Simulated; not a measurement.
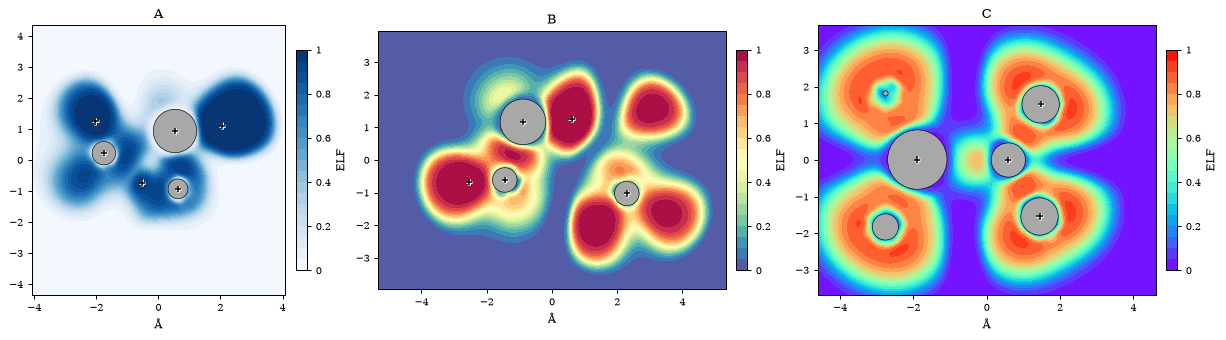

The ELF of 3 systems, each on a plane through atoms (crosses mark nuclei in the plane; grey discs cover the cores).

Computed with an electronic-structure code, RKS PBE0-D4/def2-TZVPP.

System 1: AlBCl$_{5}$H, the plane of atoms Al1, B5 and Cl8. The product side of a reaction path; geometry: PBE0-D4/def2-TZVP.

```xyz
8

Al   -0.9951    0.6191   -0.5319
H     0.6762    0.0082   -0.5822
Cl   -2.0104   -0.4691   -1.9691
Cl   -0.8156    2.6799   -0.5746
B     0.9069   -0.5797    0.5220
Cl   -0.9655   -0.2719    1.4550
Cl    2.1134    0.3231    1.4332
Cl    1.0900   -2.3096    0.2477
```

System 2: C$_{2}$H$_{10}$NSi···CH$_{3}$, the plane of atoms Si1, N7 and H6. A transition-state structure; geometry: PBE0-D4/def2-TZVP.

| atom | x (Å) | y (Å) | z (Å) |
| --- | --- | --- | --- |
| Si | -1.3868 | 0.1386 | 0.2750 |
| C | -0.0049 | -0.8800 | 1.9544 |
| H | -1.6808 | 1.0761 | 1.3859 |
| H | -2.0058 | 0.8778 | -0.9006 |
| H | -2.0914 | -1.1633 | 0.2143 |
| H | 0.4813 | -0.4320 | 0.5464 |
| N | 0.3215 | 0.1183 | -0.4819 |
| C | 0.9522 | 1.4286 | -0.5564 |
| C | 0.4474 | -0.6740 | -1.6965 |
| H | -0.9309 | -1.2228 | 2.4251 |
| H | 0.4520 | -0.1539 | 2.6380 |
| H | 0.6531 | -1.7607 | 1.9214 |
| H | 1.9920 | 1.3290 | -0.8779 |
| H | 0.9350 | 1.8906 | 0.4333 |
| H | 0.4244 | 2.0804 | -1.2586 |
| H | -0.1325 | -0.2350 | -2.5134 |
| H | 0.0782 | -1.6839 | -1.5092 |
| H | 1.4958 | -0.7341 | -1.9995 |

System 3: C$_{2}$H$_{7}$B···CH$_{6}$Si, the plane of atoms C2, Si5 and H7. The product side of a reaction path; geometry: PBE0-D4/def2-TZVP.

```xyz
18

B    -1.3876   -0.4937    0.6896
C     1.7310    0.9234   -1.0900
C    -1.9119    0.7211   -0.1439
C    -0.8495   -1.8074    0.0324
Si    1.8551    0.4878    0.7215
H    -1.5861   -0.4973    1.8770
H     0.5008    0.4202    1.3490
H     2.6316    1.5181    1.4626
H     2.5075   -0.8340    0.9165
H     2.7259    0.9973   -1.5351
H     1.1690    0.1629   -1.6356
H     1.2259    1.8824   -1.2233
H    -1.4885    0.8098   -1.1473
H    -2.9917    0.5477   -0.2724
H    -1.8314    1.6798    0.3733
H    -0.1157   -2.3398    0.6423
H    -0.4669   -1.6968   -0.9855
H    -1.7176   -2.4819   -0.0310
```

> Match each panel to its system.

Panel A is system 2, C$_{2}$H$_{10}$NSi···CH$_{3}$: the plane holds Si, C, H and N. C2···H6 (1.56 Å): the ELF climbs to about 0.90 towards the hydrogen, whose own shell it is. Panel B is system 3, C$_{2}$H$_{7}$B···CH$_{6}$Si: the plane holds C, Si and H. C–Si (1.87 Å): the ELF peaks at about 0.95 between the atoms: a covalent bond. Panel C is system 1, AlBCl$_{5}$H: the plane holds Al, B and Cl. B–Cl (1.76 Å): the ELF peaks at about 0.90 between the atoms (a shared but strongly polarised pair).

Time and hardware: 3 timed runs behind this (PBE0-D4/def2-TZVPP; inputs of 8 to 18 atoms) took 2.1 to 6.5 s of wall time each, on 4 threads of AMD EPYC 7R13, plus one NVIDIA H100 GPU for 2 of the runs. Launch command of the longest: `dft run in.yaml --threads 4 --pin off --events-out ev --progress --plain --max-ram 46080MiB --backend cpu`. The hosts and some GPUs were shared, and the program was a development build.
